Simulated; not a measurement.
# Sensitivity of the G0W0 gap of Ge2MoN4 (MoSi2N4-type monolayer)

Aim: change settings of a G0W0 run on Ge2MoN4 (MoSi2N4-type monolayer) and see what moves.

Main program and level: unnamed code; G0W0 on LDA, plane waves, PAW; PAW set soft_1.

In doubt: GW ran without a cut-off Coulomb interaction for the vacuum (step 5), so the values of those runs are not to be relied on.

### Step 1. The structure

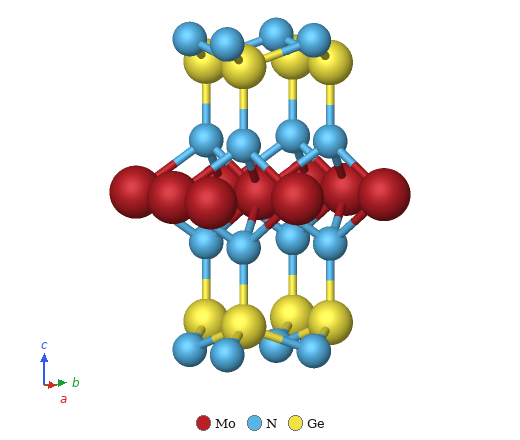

The cell as given, from the side, with the c axis up (molybdenum red, nitrogen blue, germanium yellow). 2×2×1 cells are drawn. Bonds to atoms that aren't drawn are left out. Some periodic images of atoms are drawn too.

The cell holds 7 atoms: 1 Mo, 4 N and 2 Ge. Cell: a = 2.974 Å, b = 2.974 Å, c = 37.700 Å, α = 90.0°, β = 90.0°, γ = 120.0°. Vacuum lies along c.

Coordinates:

```xyz
7
Lattice="2.9743 0.0000 0.0000 -1.4872 2.5759 0.0000 0.0000 0.0000 37.7000" Properties=species:S:1:pos:R:3
Mo    0.0000    0.0000   18.8500
N     0.0000    1.7172   20.0456
N     0.0000    1.7172   17.6544
Ge    0.0000    1.7172   21.8912
Ge    0.0000    1.7172   15.8088
N     1.4872    0.8586   22.4851
N     1.4872    0.8586   15.2149
```

The structure was relaxed with LDA. The runs that relaxed it are not among those shown. The Coulomb interaction is cut off across the vacuum.

### Step 2. The base run: 6×6×1 mesh, 159 empty bands, screening to 39 eV, PAW set soft_1 files

Now the one-shot GW correction: screening in the RPA, then the self-energy of the levels asked for. This step takes PAW set soft_1 files.

File input.yaml:

```yaml
crystal:
  lattice:
    - [2.9743497379, 0.0, 0.0]
    - [-1.4871748689, 2.5758624327, 0.0]
    - [0.0, 0.0, 37.7]
  atoms:
    - { symbol: Mo, position: [0.0, 0.0, 0.5] }
    - { symbol: "N", position: [0.3333333333, 0.6666666667, 0.5317146755] }
    - { symbol: "N", position: [0.3333333333, 0.6666666667, 0.4682853245] }
    - { symbol: Ge, position: [0.3333333333, 0.6666666667, 0.5806690192] }
    - { symbol: Ge, position: [0.3333333333, 0.6666666667, 0.4193309808] }
    - { symbol: "N", position: [0.6666666667, 0.3333333333, 0.5964224723] }
    - { symbol: "N", position: [0.6666666667, 0.3333333333, 0.4035775277] }
  periodic: [true, true, false]
kpoints:
  mp_grid: { grid: [6, 6, 1] }
hamiltonian:
  xc: lda
  pseudopotentials: { kind: paw, paw: { folder: soft_1 }, xc_functional: pbe }
scf:
  occupations: { method: fixed }
gw:
  n_empty_bands: 159
  ecut_chi: 39.0
  qp_bands: [v2, c2]
  qp_kpoints: band_edges
  screening: { model: contour_deformation }
```

Started as:

```sh
$ dft run input.yaml --threads 4 --pin off --max-ram 17510MiB --backend cpu --events-out ev --progress --plain --runs-dir out
```

Numbers of over 12 decimals in the logs are rounded to 6 here.

What it wrote:

```text
Engine: dft, aarch64-unknown-linux-gnu
Pseudopotentials: kind: paw
Pseudopotential: Mo, paw, valence charge 14, recommended cutoff 420 eV (normal), soft_1/Mo.paw
Pseudopotential: N, paw, valence charge 5, recommended cutoff 420 eV (normal), soft_1/N.paw
Pseudopotential: Ge, paw, valence charge 14, recommended cutoff 420 eV (normal), soft_1/Ge.paw
Functional definition: SPW92
  exchange = slater_x
  correlation = pw_c
Crystal: 7 atoms, lattice volume = 288.839 Å³
Basis set: ecut = 420 eV, 5513 PW (Γ)
Bands: 38, of which v1, the nominal top of the filled ones, is band 31 counted from 1 (30 counted from 0)
Symmetry: 12 space group operations
Space group: P-6m2 (ITA 187), of the structure as read, at distance tolerance 6.6e-5 Å
k-points: 7 of 36 (time reversal used)
Non-local potential: Mo, projectors of the file, l = 0: 3, l = 1: 2, l = 2: 2, l = 3: 1
Non-local potential: N, projectors of the file, l = 0: 2, l = 1: 2, l = 2: 1
Non-local potential: Ge, projectors of the file, l = 0: 2, l = 1: 2, l = 2: 3, l = 3: 1
PAW form: soft (Blöchl's): semilocal exchange-correlation on the pseudo side does not see the compensation charge
PAW frozen core: Mo, regenerated for the run's functional, and the local potential with it (the file was generated under x = pbe(κ = 0.804, μ = 0.219515), c = pbe(β = 0.066725))
PAW frozen core: N, regenerated for the run's functional, and the local potential with it (the file was generated under x = pbe(κ = 0.804, μ = 0.219515), c = pbe(β = 0.066725))
PAW frozen core: Ge, regenerated for the run's functional, and the local potential with it (the file was generated under x = pbe(κ = 0.804, μ = 0.219515), c = pbe(β = 0.066725))
PAW one-centre angular grid: Mo, 590 points (default); XC on 64 Gauss nodes
PAW one-centre angular grid: N, 110 points (default); XC on 64 Gauss nodes
PAW one-centre angular grid: Ge, 590 points (default); XC on 64 Gauss nodes
Initial density: superposition of atomic densities (neutral atoms: chi_scale 0, normalization atom)
Initial wavefunctions: pseudopotential atomic-orbital guess
Functional: x = slater, c = lda
SCF iter   1: F=—  HF=-14781.402690 eV  |F-HF|=—  |Δ(HF+E_count)|=         —  Δρ=9.99e-2  dr2=3.38e1  ethr=3.10e-3  ⟨swp⟩=7.1  Hψ=1374  notcnv=0  defer=32
preconditioner: auto → Resta (q_TF=auto, 2.111 Å⁻¹)  ε∞=1.8  [insulator: Δε(μ)=1.287 eV  Ē_g=18.395 eV  n_scr=24 (ndim 8)  ℏωp=16.1 eV  f_vac=0.716  ε∞_Penn≈1.8  vacuum switching on, ρ_ref=2.5e-2 e/Å³]
SCF iter   2: F=—  HF=-14775.587428 eV  |F-HF|=—  |Δ(HF+E_count)|=    5.82e0  Δρ=7.08e-2  dr2=2.40e1  ethr=3.10e-3  ⟨swp⟩=5.7  Hψ=897  notcnv=0  defer=33
SCF iter   3: F=—  HF=-14772.894861 eV  |F-HF|=—  |Δ(HF+E_count)|=    2.69e0  Δρ=2.34e-2  dr2=2.62e0  ethr=3.10e-3  ⟨swp⟩=4.9  Hψ=738  notcnv=0  defer=33
[...]
k-point 2: bands = [... 27 lower, -8.8914, -8.6200, -7.8288, -7.0096, -3.2602, -3.2140, -2.9301, -2.0709, ... 3 higher]
  k-point 6: bands = [... 27 lower, -8.6975, -8.3736, -8.1526, -6.4291, -4.6960, -2.3246, -1.5658, -0.9787, ... 3 higher]
--- G₀W₀: contour deformation, 7 samples at zero and on the imaginary axis and 2 off it, 36 q-points, 159 empty bands' worth ---
  eigenvalues of the whole cell's RPA ε∞ on this k-mesh (on a slab, of 1 + 4πα/V) = 1.2125, 3.5848, 3.5848; static W/v taken at q = 0 is 0.452710
  gw.qp_kpoints: band_edges: 6 of 7 stored k-points solved, in 1 pass; an edge of the gap read off the rows below is read off those points alone
    valence top: of the k-points left out ik 4 came nearest to being solved in a further pass, in band 31 (counted from 1, as in the quasiparticle table): it holds the edge there only if its correction is more favourable than any solved in that band by at least 1.253 eV; those differ by 0.268 eV
    conduction bottom: of the k-points left out ik 4 came nearest to being solved in a further pass, in band 32 (counted from 1, as in the quasiparticle table): it holds the edge there only if its correction is more favourable than any solved in that band by at least 1.168 eV; those differ by 0.275 eV
  `?` marks the rows in doubt; gw_qp.tsv's column doubts and the gw_qp event give each row's grounds
    ik  band        ε_KS         Σx   Σc(E_QP)       V_xc       Z   E_QP_lin       E_QP  E_QP is
     0    30     -7.7135   -21.3735     3.3793   -18.0931  0.7616    -7.6150    -7.6146  root
     0    31     -5.7174   -20.1942     0.9936   -19.9092  0.7570    -5.0162    -5.0089  root
     0    32     -3.3894   -12.9104    -3.7376   -18.0437  0.7741    -1.9055    -1.9937  root
     0    33     -3.3231   -12.3810    -3.8923   -17.7138  0.7809    -1.7812    -1.8825  root ?
     1    30     -7.5947   -21.9496     3.4923   -18.6341  0.7518    -7.4185    -7.4179  root
     1    31     -6.1804   -20.8403     1.5856   -19.8725  0.7481    -5.5694    -5.5626  root
     1    32     -3.5280   -13.7564    -3.7324   -18.8733  0.7623    -2.0523    -2.1436  root
     1    33     -3.1948   -13.8598    -4.4273   -19.7114  0.7580    -1.6672    -1.7705  root ?
     2    30     -7.8288   -21.8273     3.6934   -18.2067  0.7449    -7.7562    -7.7560  root
     2    31     -7.0096   -20.1803     1.8225   -18.8530  0.7416    -6.5199    -6.5144  root
     2    32     -3.2602   -15.1645    -3.9611   -20.5399  0.7457    -1.7324    -1.8460  root ?
     2    33     -3.2140   -16.2245    -4.2590   -21.9682  0.7380    -1.5997    -1.7293  root ?
[...]
3    33     -3.1721   -16.9191    -4.5829   -23.0257  0.7332    -1.5056    -1.6485  root ?
[...]
5    31     -6.9366   -20.5627     1.6521   -19.5069  0.7441    -6.3469    -6.3404  root
     5    32     -3.7466   -16.9133    -3.6799   -22.0514  0.7382    -2.1769    -2.2884  root ?
     5    33     -2.6814   -16.1807    -4.6851   -22.3492  0.7311    -1.0511    -1.1980  root ?
     6    30     -8.1526   -21.3876     3.8132   -17.4427  0.7378    -8.2845    -8.2843  root
     6    31     -6.4291   -20.6598     1.1632   -20.2328  0.7511    -5.7013    -5.6929  root
     6    32     -4.6960   -17.0088    -2.8997   -21.3226  0.7461    -3.2177    -3.2820  root
     6    33     -2.3246   -15.6733    -4.8272   -21.9759  0.7320    -0.6954    -0.8492  root ?
[key lines of the parts left out:]
SCF converged after 11 iterations
Free energy (F): -14772.405742 eV
Fermi energy:    -5.717392 eV
```

Elapsed: 98 s, on 4 threads of Arm Neoverse N1, shared host; peak memory 1.5 GiB.

Reading the cycles: dr2 is the Hartree energy of the density residual (eV), the measure of convergence; HF is the Harris–Foulkes estimate of the energy, which meets the free energy F at convergence.

This step gave:

| Item | Value |
| --- | --- |
| bands summed | 190 |
| plane waves in the screening matrix | 189 |
| q-points in the mesh | 36 |
| G0W0 gap on the mesh | 1.727 eV |
| k of the valence top | 0, 0, 0 |
| k of the conduction bottom | 0.3333, 0.3333, 0 |
| starting gap on the mesh | 1.021 eV |
| Z at the valence top | 0.7570 |
| Z at the conduction bottom | 0.7461 |
| least direct G0W0 gap on the computed points | 2.411 eV |

The gap on the mesh goes from 1.02 eV to 1.73 eV, a correction of +0.71 eV. Between the two edge states, bare exchange in place of the xc potential would open the gap by 4.60 eV, and correlation takes back 3.89 eV.

### Step 3. Variant: frequency model

Edit input.yaml of step 2 so:

```diff
@@ -26,2 +26,2 @@
   qp_kpoints: band_edges
-  screening: { model: contour_deformation }
+  screening: { model: godby_needs }
```

What it wrote:

```text
[...]
Crystal: 7 atoms, lattice volume = 288.839 Å³
Basis set: ecut = 420 eV, 5513 PW (Γ)
Bands: 38, of which v1, the nominal top of the filled ones, is band 31 counted from 1 (30 counted from 0)
[... 1 set-up line as in the run before ...]
[...]
k-points: 7 of 36 (time reversal used)
[...]
SCF iter   1: F=—  HF=-14781.402690 eV  |F-HF|=—  |Δ(HF+E_count)|=         —  Δρ=9.99e-2  dr2=3.38e1  ethr=3.10e-3  ⟨swp⟩=7.1  Hψ=1374  notcnv=0  defer=32
[...]
SCF iter  11: F=-14772.405742 eV  HF=-14772.405742 eV  |F-HF|=4.66e-10  |Δ(HF+E_count)|=   1.28e-9  Δρ=2.92e-6  dr2=1.48e-8  ethr=1.61e-10  ⟨swp⟩=21.1  Hψ=1541  notcnv=0
SCF 1 converged in 11 iterations: F = -14772.405742 eV  dr2 = 1.48e-8
[...]
NSCF: frozen V_eff on 7 k-points
G₀W₀ screening: q 1/7
[... further progress lines ...]
SCF converged after 11 iterations
Free energy (F): -14772.405742 eV
[...]
0    30     -7.7135   -21.3735     3.3848   -18.0931  0.8011    -7.6092    -7.6091  root
     0    31     -5.7174   -20.1942     1.0161   -19.9092  0.8075    -4.9882    -4.9863  root
     0    32     -3.3894   -12.9104    -3.5988   -18.0437  0.8188    -1.8414    -1.8549  root
     0    33     -3.3231   -12.3810    -3.7560   -17.7138  0.8205    -1.7318    -1.7462  root
     1    30     -7.5947   -21.9496     3.5131   -18.6341  0.7989    -7.3973    -7.3970  root
     1    31     -6.1804   -20.8403     1.5982   -19.8725  0.8025    -5.5514    -5.5500  root
     1    32     -3.5280   -13.7564    -3.5653   -18.8733  0.8116    -1.9636    -1.9765  root
     1    33     -3.1948   -13.8598    -4.2618   -19.7114  0.8091    -1.5910    -1.6050  root
[...]
6    30     -8.1526   -21.3876     3.7835   -17.4427  0.7931    -8.3142    -8.3140  root
     6    31     -6.4291   -20.6598     1.1712   -20.2328  0.7995    -5.6872    -5.6849  root
     6    32     -4.6960   -17.0088    -2.7380   -21.3226  0.8012    -3.1113    -3.1203  root
     6    33     -2.3246   -15.6733    -4.4923   -21.9759  0.8062    -0.4898    -0.5143  root
[key lines of the parts left out:]
Fermi energy:    -5.717392 eV
```

Elapsed: 92 s, on 4 threads; peak memory 1.5 GiB.

The G0W0 gap on the mesh is 1.866 eV.

Against the base:

| setting | base | variant |
| --- | --- | --- |
| frequency model | contour deformation | plasmon pole |

| quantity | variant | base |
| --- | --- | --- |
| starting gap on the mesh | 1.021 | 1.021 |
| G0W0 gap on the mesh | 1.866 | 1.727 |
| least direct G0W0 gap on the computed points | 2.565 | 2.411 |
| Z at the valence top | 0.807 | 0.757 |
| Z at the conduction bottom | 0.801 | 0.746 |

### Step 4. Variant: taller cell

The cell differs from the one that the last finished run ended in (c 37.700 → 49.700 Å).

File input.yaml:

```yaml
crystal:
  lattice:
    - [2.9743497379, 0.0, 0.0]
    - [-1.4871748689, 2.5758624327, 0.0]
    - [0.0, 0.0, 49.7]
  atoms:
    - { symbol: Mo, position: [0.0, 0.0, 0.5] }
    - { symbol: "N", position: [0.3333333333, 0.6666666667, 0.5240572086] }
    - { symbol: "N", position: [0.3333333333, 0.6666666667, 0.4759427914] }
    - { symbol: Ge, position: [0.3333333333, 0.6666666667, 0.56119159] }
    - { symbol: Ge, position: [0.3333333333, 0.6666666667, 0.43880841] }
    - { symbol: "N", position: [0.6666666667, 0.3333333333, 0.5731413924] }
    - { symbol: "N", position: [0.6666666667, 0.3333333333, 0.4268586076] }
  periodic: [true, true, false]
kpoints:
  mp_grid: { grid: [6, 6, 1] }
hamiltonian:
  xc: lda
  pseudopotentials: { kind: paw, paw: { folder: soft_1 }, xc_functional: pbe }
scf:
  occupations: { method: fixed }
gw:
  n_empty_bands: 210
  ecut_chi: 39.0
  qp_bands: [v2, c2]
  qp_kpoints: band_edges
  screening: { model: contour_deformation }
```

What it wrote:

```text
[...]
Crystal: 7 atoms, lattice volume = 380.777 Å³
Basis set: ecut = 420 eV, 7271 PW (Γ)
Bands: 38, of which v1, the nominal top of the filled ones, is band 31 counted from 1 (30 counted from 0)
[... 1 set-up line as in the run before ...]
[...]
k-points: 7 of 36 (time reversal used)
[...]
SCF iter   1: F=—  HF=-14781.403171 eV  |F-HF|=—  |Δ(HF+E_count)|=         —  Δρ=8.70e-2  dr2=3.38e1  ethr=3.10e-3  ⟨swp⟩=7.3  Hψ=1420  notcnv=0  defer=33
[...]
SCF iter  11: F=-14772.405794 eV  HF=-14772.405794 eV  |F-HF|=1.50e-8  |Δ(HF+E_count)|=   6.80e-8  Δρ=1.98e-6  dr2=2.32e-8  ethr=1.61e-10  ⟨swp⟩=22.3  Hψ=1622  notcnv=0
SCF 1 converged in 11 iterations: F = -14772.405794 eV  dr2 = 2.32e-8
[...]
G₀W₀ screening: q 1/7
[... further progress lines ...]
SCF converged after 11 iterations
Free energy (F): -14772.405794 eV
[...]
Internal energy: -14772.405794 eV  (E = F + TS)
[...]
2    30     -7.8289   -21.8273     3.6916   -18.2067  0.7448    -7.7581    -7.7578  root
     2    31     -7.0097   -20.1803     1.8175   -18.8530  0.7416    -6.5247    -6.5193  root
     2    32     -3.2602   -15.1644    -3.9645   -20.5398  0.7457    -1.7368    -1.8494  root ?
     2    33     -3.2140   -16.2245    -4.2608   -21.9682  0.7380    -1.6022    -1.7311  root ?
[...]
3    33     -3.1722   -16.9191    -4.5835   -23.0257  0.7333    -1.5067    -1.6491  root ?
[...]
5    31     -6.9366   -20.5627     1.6483   -19.5069  0.7441    -6.3507    -6.3442  root
     5    32     -3.7466   -16.9133    -3.6833   -22.0514  0.7382    -2.1814    -2.2918  root ?
     5    33     -2.6814   -16.1807    -4.6802   -22.3492  0.7300    -1.0561    -1.1931  root ?
     6    30     -8.1527   -21.3877     3.8122   -17.4428  0.7378    -8.2856    -8.2854  root
     6    31     -6.4291   -20.6597     1.1608   -20.2328  0.7512    -5.7037    -5.6953  root
     6    32     -4.6960   -17.0088    -2.9050   -21.3226  0.7461    -3.2236    -3.2872  root
     6    33     -2.3247   -15.6732    -4.8294   -21.9759  0.7321    -0.6986    -0.8514  root ?
[key lines of the parts left out:]
Fermi energy:    -5.717405 eV
```

The job ended after 3 min (4 threads; peak memory 2.4 GiB; 11 min of CPU time).

The G0W0 gap on the mesh is 1.727 eV.

Against the base:

| setting | base | variant |
| --- | --- | --- |
| empty bands | 159 | 210 |
| cell height (Å) | 37.7 | 49.7 |

| quantity | variant | base |
| --- | --- | --- |
| starting gap on the mesh | 1.021 | 1.021 |
| G0W0 gap on the mesh | 1.727 | 1.727 |
| least direct G0W0 gap on the computed points | 2.408 | 2.411 |
| Z at the valence top | 0.757 | 0.757 |
| Z at the conduction bottom | 0.746 | 0.746 |

### Step 5. Variant: repeated sheets, Coulomb interaction not cut

The cell differs from the one that the last finished run ended in (c 49.700 → 23.200 Å).

File input.yaml:

```yaml
crystal:
  lattice:
    - [2.9743497379, 0.0, 0.0]
    - [-1.4871748689, 2.5758624327, 0.0]
    - [0.0, 0.0, 23.2]
  atoms:
    - { symbol: Mo, position: [0.0, 0.0, 0.5] }
    - { symbol: "N", position: [0.3333333333, 0.6666666667, 0.5515363477] }
    - { symbol: "N", position: [0.3333333333, 0.6666666667, 0.4484636523] }
    - { symbol: Ge, position: [0.3333333333, 0.6666666667, 0.6310871562] }
    - { symbol: Ge, position: [0.3333333333, 0.6666666667, 0.3689128438] }
    - { symbol: "N", position: [0.6666666667, 0.3333333333, 0.6566865174] }
    - { symbol: "N", position: [0.6666666667, 0.3333333333, 0.3433134826] }
  periodic: [true, true, true]
kpoints:
  mp_grid: { grid: [6, 6, 1] }
hamiltonian:
  xc: lda
  pseudopotentials: { kind: paw, paw: { folder: soft_1 }, xc_functional: pbe }
scf:
  occupations: { method: fixed }
gw:
  n_empty_bands: 98
  ecut_chi: 39.0
  qp_bands: [v2, c2]
  qp_kpoints: band_edges
  screening: { model: contour_deformation }
```

What it wrote:

```text
[...]
Crystal: 7 atoms, lattice volume = 177.747 Å³
Basis set: ecut = 420 eV, 3401 PW (Γ)
Bands: 38, of which v1, the nominal top of the filled ones, is band 31 counted from 1 (30 counted from 0)
[... 1 set-up line as in the run before ...]
[...]
k-points: 7 of 36 (time reversal used)
[...]
SCF iter   1: F=—  HF=-14781.404327 eV  |F-HF|=—  |Δ(HF+E_count)|=         —  Δρ=1.27e-1  dr2=3.37e1  ethr=3.10e-3  ⟨swp⟩=6.3  Hψ=1127  notcnv=0  defer=28
[...]
SCF iter  13: F=-14772.405921 eV  HF=-14772.405921 eV  |F-HF|=1.07e-8  |Δ(HF+E_count)|=   3.58e-8  Δρ=1.94e-6  dr2=1.16e-8  ethr=1.61e-10  ⟨swp⟩=13.1  Hψ=1052  notcnv=0
SCF 1 converged in 13 iterations: F = -14772.405921 eV  dr2 = 1.16e-8
[...]
G₀W₀ screening: q 1/7
[... further progress lines ...]
SCF converged after 13 iterations
Free energy (F): -14772.405921 eV
[...]
Internal energy: -14772.405921 eV  (E = F + TS)
[...]
2    30      0.1858   -21.8640     3.8021   -18.2067  0.7459     0.3300     0.3306  root
     2    31      1.0049   -20.2000     1.9579   -18.8531  0.7429     1.6081     1.6159  root
     2    32      4.7543   -15.1377    -3.9400   -20.5401  0.7471     6.3362     6.2168  root ?
     2    33      4.8005   -16.2157    -4.2147   -21.9682  0.7396     6.4760     6.3382  root ?
[...]
3    33      4.8423   -16.9163    -4.5280   -23.0257  0.7348     6.5775     6.4236  root ?
[...]
5    31      1.0779   -20.5793     1.7910   -19.5069  0.7455     1.7877     1.7964  root
     5    32      4.2679   -16.9031    -3.6421   -22.0514  0.7396     5.8911     5.7742  root ?
     5    33      5.3331   -16.1662    -4.6471   -22.3492  0.7326     7.0268     6.8691  root ?
     6    30     -0.1380   -21.4073     3.9158   -17.4429  0.7391    -0.1867    -0.1867  root
     6    31      1.5854   -20.6731     1.3073   -20.2328  0.7526     2.4418     2.4524  root
     6    32      3.3185   -17.0063    -2.8579   -21.3226  0.7475     4.8417     4.7769  root
     6    33      5.6899   -15.6530    -4.7967   -21.9760  0.7336     7.3811     7.2163  root ?
[key lines of the parts left out:]
Fermi energy:    2.297200 eV
```

Wall time 37 s (4 threads); peak memory 0.84 GiB.

Against the base:

| setting | base | variant |
| --- | --- | --- |
| empty bands | 159 | 98 |
| cell height (Å) | 37.7 | 23.2 |
| Coulomb cut-off | across the vacuum | none |

| quantity | variant | base |
| --- | --- | --- |
| starting gap on the mesh | 1.021 | 1.021 |
| G0W0 gap on the mesh | 1.680 | 1.727 |
| least direct G0W0 gap on the computed points | 2.324 | 2.411 |
| Z at the valence top | 0.758 | 0.757 |
| Z at the conduction bottom | 0.748 | 0.746 |

### Step 6. Summary of results

- base: 1.73 eV, 98 s
- frequency model: 1.87 eV, 92 s
- taller cell: 1.73 eV, 3 min
- repeated sheets, Coulomb interaction not cut: 1.68 eV, 37 s

In words: Frequency model: the gap moves by +0.14 eV. Taller cell: the gap moves by +0.00 eV. The variant differs from the base in empty bands and cell height together, so the change can't be laid to one of them. Repeated sheets, Coulomb interaction not cut: the gap moves by −0.05 eV and the time by a factor of 0.38; such settings are too crude to quote. The variant differs from the base in empty bands, cell height and Coulomb cut-off together, so the change can't be laid to one of them. All runs here use a coarse mesh and modest cutoffs; they test settings and are not final values. Mesh or cutoff lie under what a gap needs, so these runs test behaviour and cost; their gaps are not to be quoted. The mesh in the plane is coarse for a sheet; gap and any exciton binding can still move on denser ones. The many-body steps are scalar-relativistic: spin-orbit coupling is not in them.

[Paths, hosts, dates, memory and timing lines, banners, echoed tables and standing remarks are left out of the program output.]

[Logs are printed without paths, hosts, clocks, repeated set-up lines and the standing remarks that a program may print on its own settings, such as how far it seeks lower states.]

[Runs of the session that timed out or met a known fault of the program may be left out.]

[Cells called generated may have been cut or substituted from an entry of the Crystallography Open Database or the Materials Project.]

[Hosts, paths, dates, database ids (printed as entryN), source tags and the programs' standing remarks are cut or masked in the printed files.]
